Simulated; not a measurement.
Run report: Al4AsN3, geometry relaxation (part 1 of 2)

System: Al4AsN3 (Cm, 8 atoms in the cell).
Method: DFT, r2SCAN, plane waves, PAW, no spin polarisation.

The structure was built on a prototype by a generator; it need not be a known phase. The geometry comes from this level: PBE.

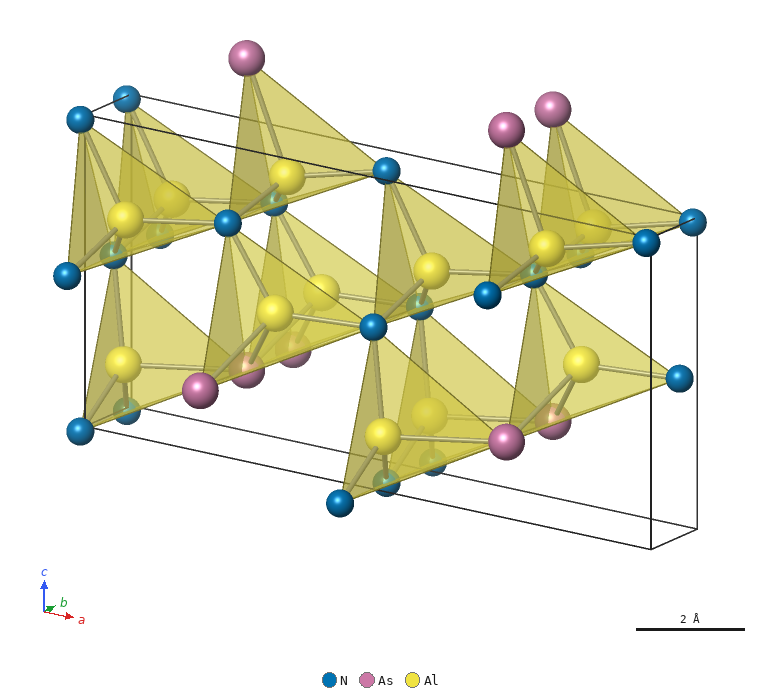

*The input geometry (polyhedral view of the cell 2 times as large as that of the calculation, set on its symmetry axes, seen slightly off an axis; polyhedra are completed across the faces of the cell). An atom can appear more than once, as a periodic image.*

Key numbers:

| quantity | value |
| --- | --- |
| outcome | converged |
| space group (tolerance 0.01 Å) | Cm (8) |
| electrons treated | 42 |
| free energy | −8188.9444 eV |
| Fermi energy | 9.773 eV |
| pressure | 0.00 GPa |
| final volume | 102.93 Å³ |
| largest force (length of the vector) at the end | 0.002 eV/Å |
| final cell | a = 5.736 Å, b = 5.736 Å, c = 5.760 Å, α = 100.21°, β = 100.21°, γ = 33.56° |
| hardware | 4 threads of Arm Neoverse V2, 24 GiB of memory available, shared host |
| wall time | 61 s (CPU time 4 min) |
| peak memory | 0.85 GiB |

Input:
```yaml
crystal:
  lattice:
    - [5.5363002217, -1.6512856284, -0.0135147309]
    - [5.5363002217, 1.6512856284, -0.0135147309]
    - [-1.0205001972, 0.0, 5.7456049833]
  atoms:
    - { symbol: "N", position: [0.0082506031, 0.0082506031, 0.0199247229] }
    - { symbol: "N", position: [0.4904216699, 0.4904216699, 0.4810072138] }
    - { symbol: "N", position: [0.7477418548, 0.7477418548, 0.2493575138] }
    - { symbol: As, position: [0.2552291557, 0.2552291557, 0.7560612315] }
    - { symbol: Al, position: [0.4729417027, 0.4729417027, 0.8241088632] }
    - { symbol: Al, position: [0.9281068205, 0.9281068205, 0.3088041834] }
    - { symbol: Al, position: [0.1835498716, 0.1835498716, 0.1066329769] }
    - { symbol: Al, position: [0.6637583218, 0.6637583218, 0.5041032944] }
kpoints:
  mp_grid: { grid: [8, 8, 4] }
hamiltonian:
  xc: r2scan
scf:
  occupations: { method: fermi_dirac, width: 0.02 }
relax:
  f_tol: 0.005
  cell: {}
```

Launched with:
```bash
dft run input.yaml --threads 4 --pin off --max-ram 6451MiB --backend cpu --events-out ev --progress --plain --runs-dir out
```

Output:
```
Engine: dft, aarch64-unknown-linux-gnu
Pseudopotentials: kind: paw
Pseudopotential: N, paw, valence charge 5, recommended cutoff 500 eV (meta_gga), N.paw
Pseudopotential: As, paw, valence charge 15, recommended cutoff 500 eV (meta_gga), As.paw
Pseudopotential: Al, paw, valence charge 3, recommended cutoff 500 eV (meta_gga), Al.paw
Functional definition: r2SCAN
  parameter k0 = 0.174
  parameter k1 = 0.065
  parameter a1 = 4.9479
  exchange = r2scan_x(k0 = k0, k1 = k1, a1 = a1)
  correlation = r2scan_c
Crystal: 8 atoms, lattice volume = 105.007 Å³
Basis set: ecut = 500 eV, 2647 PW (Γ), exchange–correlation on 180×180×180 points (64 copies of the dense FFT grid, shifted against one another)
Bands: 29, of which v1, the nominal top of the filled ones, is band 21 counted from 1 (20 counted from 0)
Symmetry: 2 space group operations
Space group: Cm (ITA 8), of the structure as read, at distance tolerance 4.7e-5 Å
k-points: 78 of 256 (time reversal used)
Non-local potential: N, projectors of the file, l = 0: 2, l = 1: 2, l = 2: 1
Non-local potential: As, projectors of the file, l = 0: 2, l = 1: 2, l = 2: 3, l = 3: 1
Non-local potential: Al, projectors of the file, l = 0: 2, l = 1: 2, l = 2: 1
PAW form: soft (Blöchl's): semilocal exchange-correlation on the pseudo side does not see the compensation charge
PAW frozen core: N, regenerated for the run's functional (the file was generated under x = pbe(κ = 0.804, μ = 0.2195149727645171), c = pbe(β = 0.06672455060314922))
PAW frozen core: As, regenerated for the run's functional (the file was generated under x = pbe(κ = 0.804, μ = 0.2195149727645171), c = pbe(β = 0.06672455060314922))
PAW frozen core: Al, regenerated for the run's functional (the file was generated under x = pbe(κ = 0.804, μ = 0.2195149727645171), c = pbe(β = 0.06672455060314922))
PAW one-centre angular grid: N, 302 points (default); XC on 160 Gauss nodes
PAW one-centre angular grid: As, 590 points (default); XC on 160 Gauss nodes
PAW one-centre angular grid: Al, 302 points (default); XC on 160 Gauss nodes
Initial density: superposition of atomic densities (neutral atoms: chi_scale 0, normalization atom), corrected by the library's trained network
Initial wavefunctions: pseudopotential atomic-orbital guess
Functional: x = r2scan, c = r2scan; τ floored in thin density (d = 2e-4 eV/Å³)
SCF iter   1: F=—  HF=-8188.717895 eV  |F-HF|=—  |Δ(HF+E_count)|=         —  Δρ=8.65e-3  dr2=1.66e-1  dr2_τ=3.45e-1  ethr=1.77e-3  ⟨swp⟩=7.5  Hψ=12292  notcnv=0  defer=2
preconditioner: auto → Kerker (q_TF=auto, 2.342 Å⁻¹)  [metal: Δε(μ)=0.021 eV  Ē_g=12.095 eV  σ=0.020 eV  W_gap=0.25  n_scr=26 (ndim 8)  ℏωp=20.5 eV  f_vac=0.000  D(μ)=0.51/eV (n_scr^D=0)]
SCF iter   2: F=—  HF=-8188.923763 eV  |F-HF|=—  |Δ(HF+E_count)|=   2.06e-1  Δρ=6.00e-3  dr2=7.41e-2  dr2_τ=4.17e-4  ethr=3.96e-4  ⟨swp⟩=2.8  Hψ=4800  notcnv=0  defer=210
SCF iter   3: F=—  HF=-8188.911196 eV  |F-HF|=—  |Δ(HF+E_count)|=   1.26e-2  Δρ=2.25e-3  dr2=1.19e-2  dr2_τ=5.37e-4  ethr=1.76e-4  ⟨swp⟩=2.2  Hψ=4117  notcnv=0  defer=210
SCF iter   4: F=—  HF=-8188.906526 eV  |F-HF|=—  |Δ(HF+E_count)|=   4.67e-3  Δρ=1.12e-3  dr2=1.85e-3  dr2_τ=2.92e-5  ethr=2.82e-5  ⟨swp⟩=3.0  Hψ=4297  notcnv=0  defer=210
SCF iter   5: F=—  HF=-8188.906551 eV  |F-HF|=—  |Δ(HF+E_count)|=   2.57e-5  Δρ=4.07e-4  dr2=5.11e-4  dr2_τ=4.66e-6  ethr=4.40e-6  ⟨swp⟩=2.6  Hψ=4022  notcnv=0  defer=209
SCF iter   6: F=—  HF=-8188.906445 eV  |F-HF|=—  |Δ(HF+E_count)|=   1.06e-4  Δρ=1.74e-4  dr2=6.68e-5  dr2_τ=3.19e-6  ethr=1.22e-6  ⟨swp⟩=2.0  Hψ=3096  notcnv=0  defer=209
SCF iter   7: F=—  HF=-8188.906431 eV  |F-HF|=—  |Δ(HF+E_count)|=   1.47e-5  Δρ=9.57e-5  dr2=1.22e-5  dr2_τ=1.34e-6  ethr=1.59e-7  ⟨swp⟩=2.1  Hψ=3412  notcnv=0  defer=208
SCF iter   8: F=—  HF=-8188.906429 eV  |F-HF|=—  |Δ(HF+E_count)|=   1.81e-6  Δρ=2.38e-5  dr2=1.76e-6  dr2_τ=5.62e-8  ethr=2.89e-8  ⟨swp⟩=2.0  Hψ=3147  notcnv=0  defer=208
SCF iter   9: F=—  HF=-8188.906429 eV  |F-HF|=—  |Δ(HF+E_count)|=   1.62e-7  Δρ=1.70e-5  dr2=3.58e-7  dr2_τ=4.16e-8  ethr=4.20e-9  ⟨swp⟩=2.0  Hψ=3008  notcnv=0  defer=208
SCF iter  10: F=-8188.906429 eV  HF=-8188.906429 eV  |F-HF|=2.44e-8  |Δ(HF+E_count)|=   6.80e-8  Δρ=4.09e-6  dr2=4.17e-8  dr2_τ=1.59e-9  ethr=2.38e-10  ⟨swp⟩=4.0  Hψ=7092  notcnv=0
SCF 1 converged in 10 iterations: F = -8188.906429 eV  dr2 = 4.17e-8
  greatest PAW one-centre occupation: 0.999 electrons in one spin orbital (limit 2), on the As atom at site 3 (counted from 0), in its partial waves of l = 2
relax step   1: F+E_penalty+E_count = -8188.90642875 eV  Δ(F+E_penalty+E_count) = +0.000e0 eV  max|allowed force component| = 3.075e-1 eV/Å  Δτ_max = 0.0000 Å  P = -3.392 GPa  Ω = 105.007 Å³  (10 SCF iters, dr2 threshold 1.00e-7 eV, accepted)
Crystal: 8 atoms, lattice volume = 103.558 Å³
Basis set: ecut = 500 eV, 2611 PW (Γ), exchange–correlation on 180×180×180 points (64 copies of the dense FFT grid, shifted against one another)
Initial density: handed on by an earlier stage of this run
Initial wavefunctions: those handed on with the density
iter 1 solved again at ethr=2.50e-5 eV; its pass at ethr=3.10e-3 eV (dr2=1.05e-2 eV) is discarded
SCF iter   1: F=—  HF=-8188.940404 eV  |F-HF|=—  |Δ(HF+E_count)|=         —  Δρ=2.58e-3  dr2=1.06e-2  dr2_τ=4.05e-3  ethr=2.50e-5  ⟨swp⟩=3.0  Hψ=13189  notcnv=0
preconditioner: auto → Kerker (q_TF=auto, 2.347 Å⁻¹)  [metal: Δε(μ)=0.015 eV  Ē_g=12.169 eV  σ=0.020 eV  W_gap=0.19  n_scr=26 (ndim 8)  ℏωp=20.6 eV  f_vac=0.000  D(μ)=0.54/eV (n_scr^D=0)]
SCF iter   2: F=—  HF=-8188.941312 eV  |F-HF|=—  |Δ(HF+E_count)|=   9.08e-4  Δρ=1.44e-3  dr2=3.90e-3  dr2_τ=6.52e-5  ethr=2.50e-5  ⟨swp⟩=3.0  Hψ=4127  notcnv=0
SCF iter   3: F=—  HF=-8188.940885 eV  |F-HF|=—  |Δ(HF+E_count)|=   4.27e-4  Δρ=3.97e-4  dr2=4.01e-4  dr2_τ=2.19e-5  ethr=9.28e-6  ⟨swp⟩=3.0  Hψ=4408  notcnv=0
SCF iter   4: F=—  HF=-8188.940809 eV  |F-HF|=—  |Δ(HF+E_count)|=   7.62e-5  Δρ=1.69e-4  dr2=3.83e-5  dr2_τ=1.02e-6  ethr=9.55e-7  ⟨swp⟩=2.0  Hψ=4294  notcnv=0
SCF iter   5: F=—  HF=-8188.940807 eV  |F-HF|=—  |Δ(HF+E_count)|=   2.60e-6  Δρ=7.68e-5  dr2=1.50e-5  dr2_τ=3.26e-7  ethr=9.12e-8  ⟨swp⟩=2.3  Hψ=3871  notcnv=0
SCF iter   6: F=—  HF=-8188.940805 eV  |F-HF|=—  |Δ(HF+E_count)|=   1.43e-6  Δρ=2.68e-5  dr2=1.46e-6  dr2_τ=3.28e-8  ethr=3.57e-8  ⟨swp⟩=2.0  Hψ=3901  notcnv=0
SCF iter   7: F=-8188.940805 eV  HF=-8188.940805 eV  |F-HF|=6.50e-8  |Δ(HF+E_count)|=   1.73e-7  Δρ=1.04e-5  dr2=2.14e-7  dr2_τ=8.23e-9  ethr=1.90e-9  ⟨swp⟩=4.0  Hψ=6865  notcnv=0
SCF 2 converged in 7 iterations: F = -8188.940805 eV  dr2 = 2.14e-7
relax step   2: F+E_penalty+E_count = -8188.94080495 eV  Δ(F+E_penalty+E_count) = -3.438e-2 eV  max|allowed force component| = 1.072e-1 eV/Å  Δτ_max = 0.0160 Å  P = -1.050 GPa  Ω = 103.558 Å³  energy of the carried Pulay correction = +2.311e-4 eV  (7 SCF iters, dr2 threshold 8.00e-7 eV, accepted)
Crystal: 8 atoms, lattice volume = 102.899 Å³
Basis set: ecut = 500 eV, 2605 PW (Γ), exchange–correlation on 180×180×180 points (64 copies of the dense FFT grid, shifted against one another)
iter 1 solved again at ethr=5.08e-6 eV; its pass at ethr=3.10e-3 eV (dr2=2.13e-3 eV) is discarded
SCF iter   1: F=—  HF=-8188.944522 eV  |F-HF|=—  |Δ(HF+E_count)|=         —  Δρ=1.21e-3  dr2=2.24e-3  dr2_τ=1.04e-3  ethr=5.08e-6  ⟨swp⟩=3.3  Hψ=12430  notcnv=0
preconditioner: auto → Resta (q_TF=auto, 2.350 Å⁻¹)  ε∞=3.9  [insulator: Δε(μ)=0.072 eV  Ē_g=12.207 eV  σ=0.020 eV  W_gap=0.55  n_scr=26 (ndim 8)  ℏωp=20.7 eV  f_vac=0.000  D(μ)=0.34/eV (n_scr^D=0)  ε∞_Penn≈3.9]
SCF iter   2: F=—  HF=-8188.944570 eV  |F-HF|=—  |Δ(HF+E_count)|=   4.79e-5  Δρ=5.39e-4  dr2=4.34e-4  dr2_τ=2.15e-5  ethr=5.08e-6  ⟨swp⟩=2.5  Hψ=3953  notcnv=0
SCF iter   3: F=—  HF=-8188.944525 eV  |F-HF|=—  |Δ(HF+E_count)|=   4.44e-5  Δρ=1.69e-4  dr2=3.84e-5  dr2_τ=4.13e-6  ethr=1.03e-6  ⟨swp⟩=2.9  Hψ=3507  notcnv=0
SCF iter   4: F=—  HF=-8188.944528 eV  |F-HF|=—  |Δ(HF+E_count)|=   2.27e-6  Δρ=5.33e-5  dr2=2.36e-6  dr2_τ=1.08e-7  ethr=9.14e-8  ⟨swp⟩=2.0  Hψ=3254  notcnv=0
SCF iter   5: F=-8188.944529 eV  HF=-8188.944529 eV  |F-HF|=5.41e-8  |Δ(HF+E_count)|=   1.07e-6  Δρ=1.18e-5  dr2=1.72e-7  dr2_τ=7.76e-9  ethr=1.90e-9  ⟨swp⟩=4.0  Hψ=7017  notcnv=0
SCF 3 converged in 5 iterations: F = -8188.944529 eV  dr2 = 1.72e-7
relax step   3: F+E_penalty+E_count = -8188.94452873 eV  Δ(F+E_penalty+E_count) = -3.724e-3 eV  max|allowed force component| = 3.750e-2 eV/Å  Δτ_max = 0.0066 Å  P = +0.071 GPa  Ω = 102.899 Å³  energy of the carried Pulay correction = +3.372e-4 eV  (5 SCF iters, dr2 threshold 8.00e-7 eV, accepted)
Crystal: 8 atoms, lattice volume = 102.919 Å³
iter 1 solved again at ethr=1.24e-7 eV; its pass at ethr=3.10e-3 eV (dr2=5.20e-5 eV) is discarded
SCF iter   1: F=—  HF=-8188.944691 eV  |F-HF|=—  |Δ(HF+E_count)|=         —  Δρ=1.78e-4  dr2=5.46e-5  dr2_τ=5.76e-5  ethr=1.24e-7  ⟨swp⟩=2.3  Hψ=11308  notcnv=0
preconditioner: auto → Kerker (q_TF=auto, 2.350 Å⁻¹)  [metal: Δε(μ)=0.046 eV  Ē_g=12.197 eV  σ=0.020 eV  W_gap=0.44  n_scr=26 (ndim 8)  ℏωp=20.7 eV  f_vac=0.000  D(μ)=0.42/eV (n_scr^D=0)]
SCF iter   2: F=—  HF=-8188.944691 eV  |F-HF|=—  |Δ(HF+E_count)|=   1.55e-7  Δρ=1.10e-4  dr2=2.36e-5  dr2_τ=1.22e-7  ethr=1.24e-7  ⟨swp⟩=1.9  Hψ=2984  notcnv=0
SCF iter   3: F=—  HF=-8188.944687 eV  |F-HF|=—  |Δ(HF+E_count)|=   4.29e-6  Δρ=2.26e-5  dr2=7.30e-7  dr2_τ=6.11e-8  ethr=5.61e-8  ⟨swp⟩=2.2  Hψ=3246  notcnv=0
SCF iter   4: F=—  HF=-8188.944687 eV  |F-HF|=—  |Δ(HF+E_count)|=   1.36e-7  Δρ=1.03e-5  dr2=2.07e-7  dr2_τ=9.20e-9  ethr=2.09e-10  ⟨swp⟩=4.0  Hψ=7068  notcnv=0
SCF iter   5: F=-8188.944687 eV  HF=-8188.944687 eV  |F-HF|=3.13e-8  |Δ(HF+E_count)|=   3.23e-9  Δρ=3.99e-6  dr2=4.10e-8  dr2_τ=2.14e-9  ethr=2.09e-10  ⟨swp⟩=4.0  Hψ=6918  notcnv=0
SCF 4 converged in 5 iterations: F = -8188.944687 eV  dr2 = 4.10e-8
relax step   4: F+E_penalty+E_count = -8188.94468694 eV  Δ(F+E_penalty+E_count) = -1.582e-4 eV  max|allowed force component| = 2.329e-2 eV/Å  Δτ_max = 0.0027 Å  P = +0.028 GPa  Ω = 102.919 Å³  energy of the carried Pulay correction = +3.339e-4 eV  (5 SCF iters, dr2 threshold 8.79e-8 eV, accepted)
Crystal: 8 atoms, lattice volume = 102.933 Å³
Basis set: ecut = 500 eV, 2609 PW (Γ), exchange–correlation on 180×180×180 points (64 copies of the dense FFT grid, shifted against one another)
iter 1 solved again at ethr=5.94e-8 eV; its pass at ethr=3.10e-3 eV (dr2=2.50e-5 eV) is discarded
SCF iter   1: F=—  HF=-8188.944752 eV  |F-HF|=—  |Δ(HF+E_count)|=         —  Δρ=1.65e-4  dr2=2.89e-5  dr2_τ=8.11e-5  ethr=5.94e-8  ⟨swp⟩=2.2  Hψ=11628  notcnv=0
preconditioner: auto → Kerker (q_TF=auto, 2.350 Å⁻¹)  [metal: Δε(μ)=0.053 eV  Ē_g=12.196 eV  σ=0.020 eV  W_gap=0.48  n_scr=26 (ndim 8)  ℏωp=20.7 eV  f_vac=0.000  D(μ)=0.39/eV (n_scr^D=0)]
SCF iter   2: F=—  HF=-8188.944752 eV  |F-HF|=—  |Δ(HF+E_count)|=   5.41e-7  Δρ=1.02e-4  dr2=1.18e-5  dr2_τ=1.55e-7  ethr=5.94e-8  ⟨swp⟩=2.8  Hψ=3513  notcnv=0
SCF iter   3: F=—  HF=-8188.944750 eV  |F-HF|=—  |Δ(HF+E_count)|=   2.35e-6  Δρ=2.21e-5  dr2=5.22e-7  dr2_τ=9.71e-8  ethr=2.81e-8  ⟨swp⟩=2.0  Hψ=3169  notcnv=0
SCF iter   4: F=—  HF=-8188.944750 eV  |F-HF|=—  |Δ(HF+E_count)|=   1.40e-7  Δρ=1.02e-5  dr2=1.48e-7  dr2_τ=3.83e-9  ethr=1.24e-9  ⟨swp⟩=2.2  Hψ=3353  notcnv=0
SCF iter   5: F=-8188.944750 eV  HF=-8188.944750 eV  |F-HF|=2.00e-8  |Δ(HF+E_count)|=   3.25e-8  Δρ=2.97e-6  dr2=2.59e-8  dr2_τ=7.73e-10  ethr=8.07e-11  ⟨swp⟩=2.6  Hψ=7987  notcnv=0
SCF 5 converged in 5 iterations: F = -8188.944750 eV  dr2 = 2.59e-8
relax step   5: F+E_penalty+E_count = -8188.94474973 eV  Δ(F+E_penalty+E_count) = -6.278e-5 eV  max|allowed force component| = 6.533e-3 eV/Å  Δτ_max = 0.0025 Å  P = -0.002 GPa  Ω = 102.933 Å³  energy of the carried Pulay correction = +3.318e-4 eV  (5 SCF iters, dr2 threshold 3.39e-8 eV, accepted)
iter 1 solved again at ethr=4.61e-9 eV; its pass at ethr=3.10e-3 eV (dr2=1.94e-6 eV) is discarded
```
